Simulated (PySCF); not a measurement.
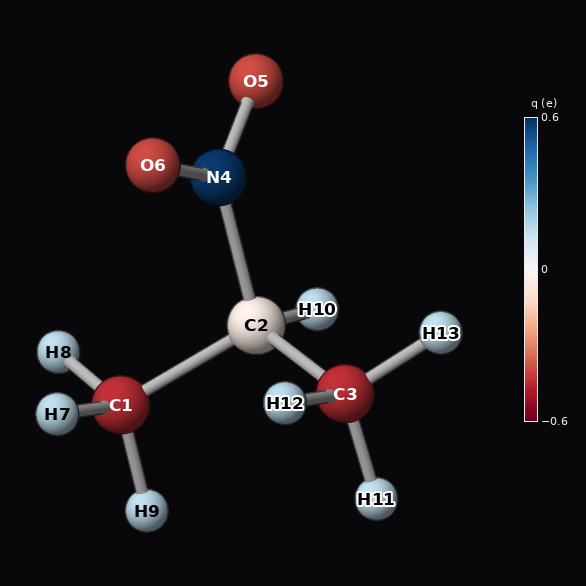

Atoms are coloured by their IAO charges. The computed structure is the end point of a PBE0-D3(BJ)/def2-TZVP optimisation. No frequency run is at hand to confirm it as a minimum. Method: PBE0/pcSseg-2, gas phase (PySCF 2.14.0).

Question: Which atom carries the highest charge (most positive or least negative)?

Answer: N4 (0.58 e).

Question: And the lowest?

Answer: C1, C3 (−0.44 e).

List the IAO charges.

```json
{"atom": "C1", "value (e)": "−0.44"}
{"atom": "C2", "value (e)": "−0.04"}
{"atom": "C3", "value (e)": "−0.44"}
{"atom": "N4", "value (e)": "0.58"}
{"atom": "O5", "value (e)": "−0.39"}
{"atom": "O6", "value (e)": "−0.40"}
{"atom": "H7", "value (e)": "0.16"}
{"atom": "H8", "value (e)": "0.16"}
{"atom": "H9", "value (e)": "0.16"}
{"atom": "H10", "value (e)": "0.17"}
{"atom": "H11", "value (e)": "0.16"}
{"atom": "H12", "value (e)": "0.16"}
{"atom": "H13", "value (e)": "0.16"}
```

Time and hardware: the PBE0/pcSseg-2 NMR shielding run behind this (13 atoms in its input) needed 51 s (wall time) on one thread of Intel Xeon Platinum 8488C, with a peak memory of 1.2 GiB. The host was shared, so the time is rough.
